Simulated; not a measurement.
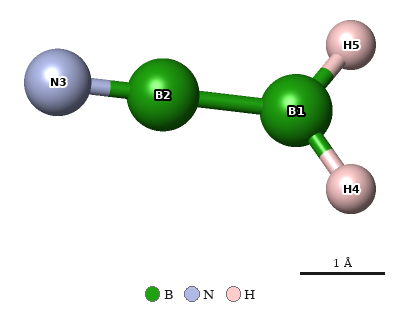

Starting structure of B2NH2 (charge −1). A ball-and-stick model, seen at a tilt.

It is one of the separated reactants of a reaction.

All numbers below come from an electronic-structure code, RKS PBE0-D4/def2-TZVPD.

Input
```yaml
crystal:
  periodic: [false, false, false]
  atoms:
    - {symbol: B, position_ang: [-0.384269, 0.354657, -0.373896]}
    - {symbol: B, position_ang: [0.592594, -0.546949, 0.576625]}
    - {symbol: N, position_ang: [1.364396, -1.259286, 1.327608]}
    - {symbol: H, position_ang: [-0.989090, -0.101921, -1.341936]}
    - {symbol: H, position_ang: [-0.583630, 1.553499, -0.188401]}
basis:
  gaussian: {orbitals: def2-TZVPD}
total_charge: -1
hamiltonian: {xc: pbe0, dispersion: d4}
relax: {f_tol: 0.005, max_steps: 200}
```

Run as
```bash
dft run in.yaml --threads 2 --pin off --events-out ev --progress --plain --max-ram 4352MiB
```

Question: Where does the relaxation end?

Answer: The atom that moves furthest after the best rigid fit is N3 (0.025 Å). Largest moves by element: N 0.025 Å, H 0.020 Å, B 0.007 Å. Some distances before and after: B1–H4 1.229 → 1.211 Å, B2–N3 1.291 → 1.273 Å, B1–B2 1.634 → 1.623 Å. Over 3 geometry steps the energy falls by 0.019 eV. Largest force component: 0.73 eV/Å at the start, 0.0018 eV/Å at the end.

History of the run:

```
step  E − E(0), eV  largest force component, eV/Å
   0        0.0000                         0.7277
   1       -0.0184                         0.1379
   2       -0.0194                         0.0059
   3       -0.0194                         0.0018
```

The structure at the end:

```xyz
5

B    -0.3819    0.3526   -0.3718
B     0.5883   -0.5430    0.5724
N     1.3494   -1.2455    1.3131
H    -0.9778   -0.0980   -1.3254
H    -0.5781    1.5339   -0.1883
```

The PBE0-D4/def2-TZVPD run behind this (5 atoms in its input) took 7 s of wall time on 2 threads of Arm Neoverse V2. The host was shared, so the time is rough. The program was a development build.
